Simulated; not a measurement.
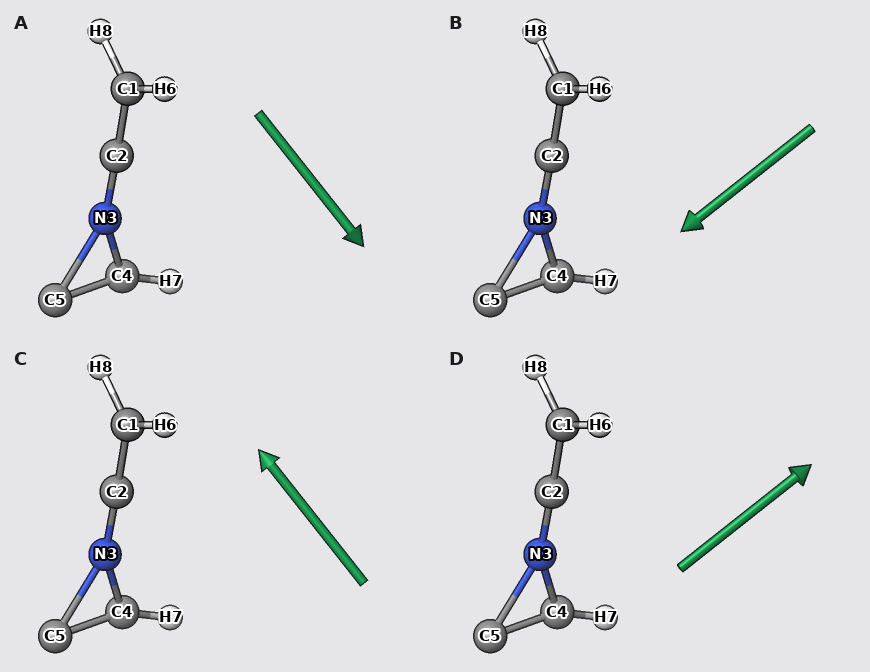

The same molecule four times, each with an arrow. Computed geometry: PBE0-D4/def2-TZVP optimisation. No frequency run is at hand to confirm it as a minimum. Properties computed with RKS PBE0-D4/def2-TZVP.

Which arrow points along the dipole moment, from the negative to the positive end?

D. The dipole moment is 3.30 D; it points from the side of C5 to the side of H6, H8 (the outermost atoms at the two ends).

The PBE0-D4/def2-TZVP run behind this (8 atoms in its input) took 53 s of wall time on 2 threads of Intel Xeon Platinum 8259CL. The host was shared with other jobs. The program was a development build.
